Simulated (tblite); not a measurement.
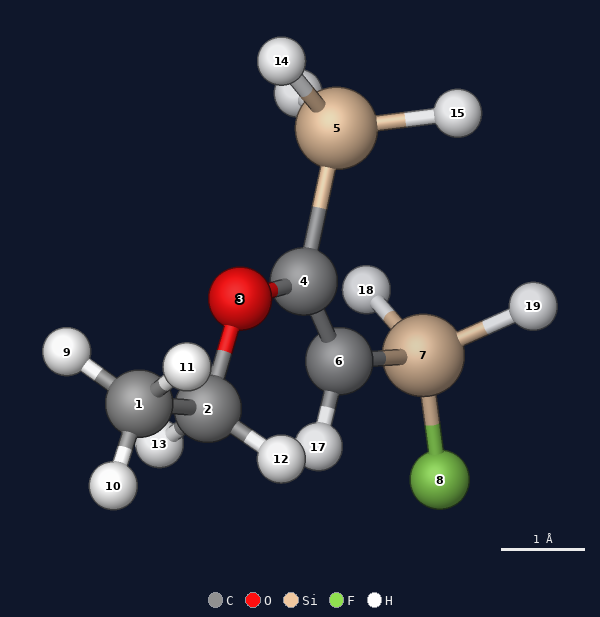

**Figure 1.** The structure as given in the input (ball-and-stick view, seen at a tilt; atoms are numbered from 1 in the order of the input). Bond lengths as drawn: C–C 1.35 to 1.53 Å, C–H 1.08 to 1.10 Å, C–O 1.40 to 1.43 Å, C–Si 1.84 to 1.91 Å, F–Si 1.60 Å and H–Si 1.48 to 1.49 Å.

Geometry relaxation of C4H11FOSi2 (part 1 of 2)

- system: C4H11FOSi2
- method: GFN2-xTB geometry optimisation, gas phase (tblite 0.8.0)

### The input
```
{"job": {"kind": "relax", "xc": "GFN2-xTB", "basis": "xTB"}, "charge": 0, "multiplicity": 1}
C      3.275600    -0.055000    -0.198100
C      1.836100     0.471500    -0.217300
O      0.984500    -0.617200     0.143300
C     -0.394700    -0.387200     0.192500
Si    -1.325700    -1.982600     0.691200
C     -0.991400     0.793900    -0.052800
Si    -2.759200     1.293100    -0.028200
F     -2.812100     2.858100    -0.370900
H      3.387300    -0.879700    -0.907600
H      3.968600     0.740200    -0.454000
H      3.523800    -0.447400     0.789400
H      1.742800     1.273400     0.526600
H      1.593900     0.838000    -1.200400
H     -0.389800    -3.129100     0.835500
H     -2.054500    -1.734200     1.959800
H     -2.333100    -2.284400    -0.354600
H     -0.393800     1.663300    -0.317000
H     -3.526100     0.524600    -1.042700
H     -3.342000     1.070000     1.327400
```

The first line tells a small driver script what to run in tblite; the rest is the geometry in Å.

Hardware: 1 CPU thread, shared host.

Launched with:
```bash
OMP_NUM_THREADS=1 python <driver script> task.json out
```

### Output
```
step      E/eV     max force
  0    -720.05682    1.628
  1    -720.13538    0.645
  2    -720.16011    0.547
  3    -720.18413    0.518
  4    -720.20587    0.367
  5    -720.21648    0.237
  6    -720.22140    0.153
  7    -720.22523    0.162
  8    -720.22761    0.124
  9    -720.22895    0.110
 10    -720.23005    0.089
 11    -720.23125    0.127
 12    -720.23259    0.114
 13    -720.23376    0.092
 14    -720.23455    0.067
 15    -720.23515    0.085
 16    -720.23575    0.093
 17    -720.23634    0.062
 18    -720.23684    0.049
 19    -720.23723    0.050
 20    -720.23762    0.048
 21    -720.23806    0.063
 22    -720.23855    0.063
 23    -720.23905    0.050
 24    -720.23955    0.066
 25    -720.24009    0.067
 26    -720.24067    0.059
 27    -720.24118    0.057
 28    -720.24158    0.051
 29    -720.24192    0.049
 30    -720.24223    0.051
 31    -720.24248    0.042
 32    -720.24270    0.039
 33    -720.24291    0.041
 34    -720.24311    0.038
 35    -720.24327    0.029
 36    -720.24336    0.019
 37    -720.24341    0.015
 38    -720.24346    0.021
 39    -720.24351    0.025
 40    -720.24357    0.020
 41    -720.24362    0.015
 42    -720.24365    0.010
 43    -720.24366    0.008
```

### Trajectory as extended XYZ (Å, eV, eV/Å), 25 of the 44 frames kept, from step=0 to step=43
```
19
Properties=species:S:1:pos:R:3:forces:R:3 step=0 energy=-720.05682
C     3.2756   -0.0550   -0.1981   -0.1630  -0.2870   0.0030
C     1.8361    0.4715   -0.2173    0.4610  -0.7820   0.8120
O     0.9845   -0.6172    0.1433   -1.0650   0.6030  -0.1560
C    -0.3947   -0.3872    0.1925    0.4910   0.0960  -0.0040
Si   -1.3257   -1.9826    0.6912    0.0200  -0.0900  -0.0160
C    -0.9914    0.7939   -0.0528    0.9640  -0.1290  -0.0480
Si   -2.7592    1.2931   -0.0282   -0.9480  -1.2400   0.4640
F    -2.8121    2.8581   -0.3709   -0.0530   0.0960  -0.0350
H     3.3873   -0.8797   -0.9076   -0.0540   0.2160   0.0530
H     3.9686    0.7402   -0.4540   -0.0190   0.0100  -0.0140
H     3.5238   -0.4474    0.7894   -0.0740   0.1360  -0.0800
H     1.7428    1.2734    0.5266   -0.1130   0.0550  -0.0780
H     1.5939    0.8380   -1.2004   -0.2430   0.2170  -0.5000
H    -0.3898   -3.1291    0.8355   -0.2150   0.4250  -0.0470
H    -2.0545   -1.7342    1.9598    0.2090  -0.0430  -0.2430
H    -2.3331   -2.2844   -0.3546    0.2270   0.0660   0.1760
H    -0.3938    1.6633   -0.3170    0.3550  -0.1600   0.0000
H    -3.5261    0.5246   -1.0427    0.1160   0.4810   0.2160
H    -3.3420    1.0700    1.3274    0.1030   0.3280  -0.5030
19
Properties=species:S:1:pos:R:3:forces:R:3 step=2 energy=-720.16011
C     3.2735   -0.0625   -0.1964   -0.0300  -0.0350   0.0300
C     1.8429    0.4555   -0.2039   -0.1230   0.0630  -0.0930
O     0.9607   -0.6047    0.1399    0.0900  -0.0930  -0.0020
C    -0.3850   -0.3856    0.1933   -0.2330   0.1650   0.0110
Si   -1.3241   -1.9828    0.6899    0.0610   0.1550  -0.0600
C    -0.9737    0.7947   -0.0543   -0.0410   0.0570   0.0020
Si   -2.7773    1.2605   -0.0163    0.2050  -0.2160   0.0410
F    -2.8142    2.8523   -0.3700   -0.0690  -0.5310   0.1120
H     3.3857   -0.8747   -0.9076   -0.0160  -0.0100  -0.0750
H     3.9659    0.7389   -0.4539   -0.1230  -0.0690   0.0170
H     3.5224   -0.4439    0.7881    0.0260   0.0000   0.0880
H     1.7397    1.2744    0.5244   -0.0400  -0.0400  -0.0550
H     1.5888    0.8414   -1.2068   -0.0080  -0.0500   0.1570
H    -0.3961   -3.1156    0.8341   -0.0520   0.2250  -0.0250
H    -2.0476   -1.7356    1.9520    0.1350  -0.0180  -0.1230
H    -2.3258   -2.2823   -0.3492    0.1240   0.0380   0.0690
H    -0.3800    1.6596   -0.3176    0.3460  -0.0290  -0.0320
H    -3.5248    0.5390   -1.0381   -0.1280   0.1950  -0.0680
H    -3.3409    1.0805    1.3146   -0.1240   0.1940   0.0050
19
Properties=species:S:1:pos:R:3:forces:R:3 step=4 energy=-720.20587
C     3.2692   -0.0703   -0.1926   -0.0940   0.0430  -0.0040
C     1.8385    0.4488   -0.2019   -0.0980   0.1210  -0.0770
O     0.9497   -0.6034    0.1378    0.2420  -0.2200   0.0490
C    -0.3910   -0.3778    0.1955   -0.0930   0.1850  -0.0480
Si   -1.3182   -1.9696    0.6842    0.0090   0.1950  -0.0430
C    -0.9657    0.8062   -0.0567    0.0660  -0.0290   0.0210
Si   -2.7730    1.2224   -0.0059    0.2780   0.1640  -0.1180
F    -2.8211    2.8080   -0.3609   -0.0640  -0.2530   0.0540
H     3.3832   -0.8725   -0.9132   -0.0140  -0.0850  -0.0250
H     3.9547    0.7332   -0.4526   -0.0600   0.0060   0.0070
H     3.5233   -0.4418    0.7937    0.0120  -0.0650   0.0640
H     1.7344    1.2724    0.5194   -0.0170  -0.0360   0.0260
H     1.5846    0.8400   -1.1999    0.0090  -0.0560   0.0390
H    -0.4029   -3.0899    0.8311    0.1740  -0.0150  -0.0070
H    -2.0329   -1.7375    1.9384    0.0010   0.0430   0.0890
H    -2.3120   -2.2779   -0.3413   -0.0430   0.0070  -0.1100
H    -0.3450    1.6537   -0.3202    0.1120  -0.0010  -0.0180
H    -3.5348    0.5630   -1.0414   -0.2120  -0.0430  -0.2000
H    -3.3508    1.1024    1.3085   -0.2070   0.0390   0.3000
19
Properties=species:S:1:pos:R:3:forces:R:3 step=5 energy=-720.21648
C     3.2660   -0.0722   -0.1914   -0.0580   0.0210  -0.0120
C     1.8355    0.4483   -0.2022   -0.0270   0.0110   0.0060
O     0.9497   -0.6068    0.1380    0.1120  -0.1050   0.0350
C    -0.3935   -0.3721    0.1953    0.1660  -0.0790  -0.0130
Si   -1.3162   -1.9616    0.6815   -0.0010   0.1040  -0.0230
C    -0.9610    0.8096   -0.0571    0.0800   0.1380  -0.0270
Si   -2.7671    1.2124   -0.0045    0.0620   0.0440  -0.0330
F    -2.8246    2.7894   -0.3571   -0.0560   0.0080  -0.0050
H     3.3821   -0.8732   -0.9154   -0.0280  -0.0580   0.0280
H     3.9499    0.7316   -0.4521   -0.0380   0.0240   0.0050
H     3.5236   -0.4423    0.7965   -0.0200  -0.0570   0.0030
H     1.7323    1.2712    0.5185   -0.0230  -0.0220   0.0540
H     1.5833    0.8385   -1.1974   -0.0110  -0.0360  -0.0470
H    -0.4015   -3.0819    0.8300    0.1870  -0.0180  -0.0110
H    -2.0282   -1.7372    1.9358   -0.0270   0.0600   0.1280
H    -2.3084   -2.2764   -0.3409   -0.0680   0.0080  -0.1370
H    -0.3314    1.6517   -0.3213    0.0330   0.0100  -0.0110
H    -3.5421    0.5701   -1.0463   -0.1480  -0.0550  -0.1340
H    -3.3580    1.1104    1.3123   -0.1360   0.0020   0.1940
19
Properties=species:S:1:pos:R:3:forces:R:3 step=7 energy=-720.22523
C     3.2621   -0.0730   -0.1910    0.0240  -0.0210   0.0000
C     1.8328    0.4477   -0.2021    0.0490  -0.0600   0.0360
O     0.9549   -0.6130    0.1396    0.0080   0.0290   0.0010
C    -0.3875   -0.3702    0.1939    0.1180  -0.0490  -0.0090
Si   -1.3154   -1.9536    0.6792   -0.0230  -0.0710   0.0160
C    -0.9531    0.8148   -0.0580    0.0690  -0.0140   0.0000
Si   -2.7632    1.2064   -0.0039   -0.1310  -0.0790   0.0540
F    -2.8297    2.7801   -0.3553   -0.0460   0.1120  -0.0280
H     3.3797   -0.8762   -0.9148   -0.0400  -0.0100   0.0540
H     3.9450    0.7317   -0.4515   -0.0210   0.0160   0.0030
H     3.5224   -0.4452    0.7976   -0.0450  -0.0250  -0.0470
H     1.7296    1.2692    0.5206   -0.0310  -0.0290   0.0360
H     1.5817    0.8358   -1.1981   -0.0260  -0.0320  -0.0380
H    -0.3919   -3.0765    0.8285    0.0890   0.0860  -0.0270
H    -2.0262   -1.7339    1.9401    0.0100   0.0520   0.0460
H    -2.3091   -2.2747   -0.3472   -0.0020   0.0350  -0.0620
H    -0.3208    1.6523   -0.3229    0.0230   0.0680  -0.0210
H    -3.5530    0.5724   -1.0545   -0.0160   0.0050   0.0240
H    -3.3682    1.1153    1.3219   -0.0110  -0.0110  -0.0380
19
Properties=species:S:1:pos:R:3:forces:R:3 step=9 energy=-720.22895
C     3.2615   -0.0739   -0.1908    0.0260  -0.0070   0.0000
C     1.8337    0.4457   -0.2012    0.0250  -0.0090  -0.0030
O     0.9597   -0.6158    0.1407   -0.0070   0.0060  -0.0020
C    -0.3805   -0.3709    0.1927   -0.0340  -0.0150   0.0080
Si   -1.3163   -1.9532    0.6789   -0.0090  -0.0370   0.0100
C    -0.9468    0.8159   -0.0581   -0.0310  -0.0130   0.0010
Si   -2.7660    1.2020   -0.0019   -0.0040   0.0100   0.0050
F    -2.8348    2.7802   -0.3557   -0.0370  -0.0120   0.0020
H     3.3764   -0.8787   -0.9118   -0.0220  -0.0160   0.0130
H     3.9416    0.7326   -0.4511    0.0070   0.0020  -0.0010
H     3.5196   -0.4484    0.7961   -0.0210  -0.0200  -0.0030
H     1.7268    1.2662    0.5235   -0.0140  -0.0370   0.0020
H     1.5799    0.8321   -1.1995   -0.0070  -0.0370   0.0230
H    -0.3818   -3.0693    0.8263    0.0480   0.0960  -0.0260
H    -2.0247   -1.7293    1.9448    0.0360   0.0320  -0.0210
H    -2.3095   -2.2718   -0.3538    0.0390   0.0430  -0.0030
H    -0.3152    1.6562   -0.3247   -0.0330   0.0120   0.0010
H    -3.5593    0.5731   -1.0573    0.0240   0.0200   0.0720
H    -3.3740    1.1166    1.3253    0.0150  -0.0180  -0.0790
19
Properties=species:S:1:pos:R:3:forces:R:3 step=11 energy=-720.23125
C     3.2627   -0.0752   -0.1907   -0.0140  -0.0010   0.0030
C     1.8356    0.4434   -0.2005   -0.0400   0.0030  -0.0070
O     0.9616   -0.6173    0.1413   -0.0300  -0.0380   0.0060
C    -0.3786   -0.3719    0.1924   -0.0610   0.0160   0.0070
Si   -1.3173   -1.9546    0.6792    0.0230   0.0660  -0.0140
C    -0.9447    0.8157   -0.0582   -0.0530   0.0120  -0.0040
Si   -2.7674    1.1995   -0.0004    0.1010   0.0660  -0.0400
F    -2.8411    2.7786   -0.3556   -0.0260  -0.0410   0.0110
H     3.3728   -0.8816   -0.9092    0.0060  -0.0210  -0.0220
H     3.9400    0.7332   -0.4509    0.0280  -0.0170  -0.0010
H     3.5163   -0.4519    0.7953    0.0120  -0.0140   0.0330
H     1.7239    1.2617    0.5255    0.0070  -0.0120  -0.0050
H     1.5781    0.8271   -1.1989    0.0090  -0.0150   0.0200
H    -0.3713   -3.0574    0.8228    0.0610   0.0350  -0.0150
H    -2.0209   -1.7239    1.9460    0.0240   0.0160  -0.0200
H    -2.3066   -2.2666   -0.3582    0.0270   0.0260   0.0040
H    -0.3140    1.6590   -0.3257   -0.0690  -0.0430   0.0190
H    -3.5620    0.5753   -1.0538    0.0030  -0.0120   0.0330
H    -3.3770    1.1162    1.3219   -0.0060  -0.0270  -0.0080
19
Properties=species:S:1:pos:R:3:forces:R:3 step=13 energy=-720.23376
C     3.2632   -0.0773   -0.1902   -0.0430  -0.0230   0.0120
C     1.8356    0.4396   -0.1996   -0.0550  -0.0220   0.0120
O     0.9604   -0.6208    0.1422   -0.0460  -0.0230   0.0040
C    -0.3798   -0.3720    0.1926   -0.0110   0.0300  -0.0010
Si   -1.3167   -1.9525    0.6787    0.0470   0.0770  -0.0200
C    -0.9452    0.8154   -0.0584   -0.0110   0.0180  -0.0050
Si   -2.7642    1.2001   -0.0007    0.0270   0.0290  -0.0190
F    -2.8506    2.7761   -0.3552   -0.0060   0.0250  -0.0030
H     3.3688   -0.8862   -0.9073    0.0280   0.0020  -0.0250
H     3.9403    0.7324   -0.4507    0.0120  -0.0570   0.0090
H     3.5131   -0.4570    0.7961    0.0310   0.0070   0.0240
H     1.7210    1.2555    0.5276    0.0160   0.0170  -0.0040
H     1.5764    0.8202   -1.1972    0.0070   0.0160  -0.0090
H    -0.3541   -3.0400    0.8173    0.0480  -0.0020  -0.0070
H    -2.0145   -1.7161    1.9460    0.0030   0.0000  -0.0040
H    -2.3012   -2.2584   -0.3632    0.0050   0.0030   0.0030
H    -0.3178    1.6600   -0.3255   -0.0290  -0.0240   0.0090
H    -3.5643    0.5768   -1.0466   -0.0150  -0.0440  -0.0210
H    -3.3803    1.1135    1.3161   -0.0090  -0.0280   0.0450
19
Properties=species:S:1:pos:R:3:forces:R:3 step=14 energy=-720.23455
C     3.2626   -0.0786   -0.1897   -0.0340  -0.0320   0.0140
C     1.8343    0.4379   -0.1990   -0.0280  -0.0230   0.0130
O     0.9588   -0.6224    0.1426   -0.0330   0.0010  -0.0010
C    -0.3807   -0.3713    0.1926    0.0050   0.0270  -0.0040
Si   -1.3154   -1.9503    0.6782    0.0370   0.0320  -0.0100
C    -0.9459    0.8155   -0.0586    0.0010   0.0190  -0.0040
Si   -2.7626    1.2014   -0.0013   -0.0420   0.0010   0.0030
F    -2.8537    2.7762   -0.3552    0.0010   0.0450  -0.0070
H     3.3682   -0.8876   -0.9072    0.0270   0.0100  -0.0150
H     3.9409    0.7307   -0.4504   -0.0050  -0.0650   0.0140
H     3.5128   -0.4584    0.7969    0.0270   0.0110   0.0090
H     1.7204    1.2538    0.5282    0.0110   0.0160  -0.0050
H     1.5761    0.8183   -1.1968    0.0020   0.0180  -0.0100
H    -0.3475   -3.0344    0.8154    0.0300   0.0060  -0.0070
H    -2.0123   -1.7136    1.9458    0.0010  -0.0050  -0.0040
H    -2.2992   -2.2556   -0.3646    0.0050  -0.0020   0.0070
H    -0.3202    1.6597   -0.3252    0.0060   0.0080  -0.0030
H    -3.5651    0.5761   -1.0444   -0.0100  -0.0430  -0.0270
H    -3.3813    1.1117    1.3150    0.0010  -0.0230   0.0380
19
Properties=species:S:1:pos:R:3:forces:R:3 step=16 energy=-720.23575
C     3.2599   -0.0821   -0.1884    0.0050  -0.0300   0.0080
C     1.8314    0.4349   -0.1980    0.0320   0.0020  -0.0030
O     0.9553   -0.6241    0.1429    0.0040   0.0370  -0.0080
C    -0.3821   -0.3688    0.1925   -0.0060   0.0200  -0.0060
Si   -1.3119   -1.9462    0.6771   -0.0020  -0.0470   0.0110
C    -0.9475    0.8171   -0.0591   -0.0090   0.0290  -0.0030
Si   -2.7633    1.2034   -0.0019   -0.0900  -0.0150   0.0170
F    -2.8575    2.7787   -0.3555    0.0030   0.0220  -0.0030
H     3.3691   -0.8890   -0.9081    0.0060  -0.0030   0.0050
H     3.9413    0.7246   -0.4492   -0.0210  -0.0370   0.0110
H     3.5140   -0.4596    0.7985    0.0030  -0.0030  -0.0040
H     1.7205    1.2526    0.5285    0.0000  -0.0010  -0.0080
H     1.5759    0.8170   -1.1965   -0.0040   0.0050   0.0050
H    -0.3376   -3.0269    0.8125    0.0040   0.0240  -0.0080
H    -2.0096   -1.7109    1.9450    0.0060  -0.0120  -0.0100
H    -2.2963   -2.2523   -0.3656    0.0110  -0.0060   0.0160
H    -0.3228    1.6603   -0.3251    0.0380   0.0500  -0.0170
H    -3.5664    0.5726   -1.0432    0.0050  -0.0230  -0.0130
H    -3.3822    1.1079    1.3157    0.0150  -0.0110   0.0090
19
Properties=species:S:1:pos:R:3:forces:R:3 step=18 energy=-720.23684
C     3.2574   -0.0876   -0.1865    0.0310  -0.0080  -0.0040
C     1.8304    0.4323   -0.1972    0.0400   0.0250  -0.0140
O     0.9521   -0.6237    0.1428    0.0040   0.0390  -0.0050
C    -0.3843   -0.3645    0.1919   -0.0300   0.0230  -0.0060
Si   -1.3082   -1.9442    0.6764   -0.0150  -0.0310   0.0100
C    -0.9497    0.8214   -0.0599   -0.0190   0.0370  -0.0040
Si   -2.7688    1.2046   -0.0018   -0.0130   0.0000  -0.0020
F    -2.8616    2.7814   -0.3558   -0.0080  -0.0270   0.0090
H     3.3702   -0.8911   -0.9087   -0.0150  -0.0380   0.0140
H     3.9402    0.7162   -0.4472    0.0010   0.0190  -0.0010
H     3.5153   -0.4616    0.8003   -0.0190  -0.0330   0.0040
H     1.7205    1.2511    0.5283    0.0040  -0.0060  -0.0030
H     1.5754    0.8159   -1.1957    0.0060  -0.0020   0.0080
H    -0.3265   -3.0176    0.8090    0.0040   0.0080  -0.0040
H    -2.0062   -1.7089    1.9438    0.0020  -0.0190  -0.0010
H    -2.2926   -2.2493   -0.3659    0.0040  -0.0180   0.0110
H    -0.3226    1.6639   -0.3261    0.0080   0.0350  -0.0110
H    -3.5681    0.5676   -1.0433    0.0070  -0.0050  -0.0010
H    -3.3828    1.1036    1.3178    0.0090  -0.0010   0.0020
19
Properties=species:S:1:pos:R:3:forces:R:3 step=20 energy=-720.23762
C     3.2576   -0.0923   -0.1854    0.0100   0.0070  -0.0060
C     1.8321    0.4315   -0.1973   -0.0060   0.0110  -0.0020
O     0.9496   -0.6209    0.1425   -0.0200   0.0120   0.0020
C    -0.3874   -0.3599    0.1910   -0.0130   0.0220  -0.0050
Si   -1.3064   -1.9443    0.6764    0.0080   0.0370  -0.0080
C    -0.9519    0.8270   -0.0609    0.0000   0.0200  -0.0050
Si   -2.7735    1.2048   -0.0016    0.0470   0.0000  -0.0100
F    -2.8657    2.7815   -0.3553   -0.0210  -0.0230   0.0080
H     3.3697   -0.8954   -0.9080   -0.0170  -0.0390   0.0170
H     3.9395    0.7116   -0.4459    0.0240   0.0270  -0.0060
H     3.5147   -0.4656    0.8018   -0.0210  -0.0360   0.0030
H     1.7207    1.2496    0.5282    0.0230   0.0130   0.0040
H     1.5755    0.8148   -1.1949    0.0230   0.0090  -0.0120
H    -0.3175   -3.0096    0.8060    0.0100  -0.0130   0.0000
H    -2.0034   -1.7086    1.9431   -0.0070  -0.0240   0.0150
H    -2.2896   -2.2482   -0.3657   -0.0110  -0.0300  -0.0010
H    -0.3220    1.6690   -0.3276   -0.0300   0.0070   0.0000
H    -3.5691    0.5639   -1.0433    0.0010   0.0000   0.0000
H    -3.3828    1.1004    1.3193   -0.0010   0.0010   0.0050
19
Properties=species:S:1:pos:R:3:forces:R:3 step=22 energy=-720.23855
C     3.2589   -0.0975   -0.1846   -0.0310   0.0080   0.0010
C     1.8341    0.4318   -0.1976   -0.0350  -0.0080   0.0100
O     0.9451   -0.6158    0.1420   -0.0090  -0.0140   0.0030
C    -0.3922   -0.3524    0.1894    0.0310   0.0040   0.0000
Si   -1.3038   -1.9422    0.6760    0.0200   0.0570  -0.0170
C    -0.9548    0.8352   -0.0624    0.0230  -0.0120  -0.0040
Si   -2.7765    1.2049   -0.0019    0.0260  -0.0140   0.0030
F    -2.8720    2.7805   -0.3543   -0.0340   0.0090   0.0000
H     3.3677   -0.9036   -0.9055   -0.0110  -0.0010   0.0210
H     3.9407    0.7078   -0.4448    0.0190  -0.0210   0.0020
H     3.5122   -0.4731    0.8034   -0.0160  -0.0110  -0.0150
H     1.7233    1.2491    0.5282    0.0370   0.0270   0.0030
H     1.5778    0.8146   -1.1950    0.0330   0.0210  -0.0240
H    -0.3068   -3.0015    0.8025   -0.0040  -0.0030   0.0000
H    -2.0009   -1.7107    1.9434   -0.0050  -0.0250   0.0150
H    -2.2869   -2.2500   -0.3651   -0.0100  -0.0310  -0.0010
H    -0.3238    1.6763   -0.3296   -0.0360   0.0050   0.0030
H    -3.5695    0.5592   -1.0432    0.0010   0.0070   0.0070
H    -3.3823    1.0967    1.3211   -0.0010   0.0030  -0.0080
```

Time and hardware: the GFN2-xTB geometry optimisation behind this (19 atoms in its input) needed 0.35 s of wall time on one thread of Arm Neoverse V1, with a peak memory of 0.18 GiB. The machine was shared, so the time is rough.
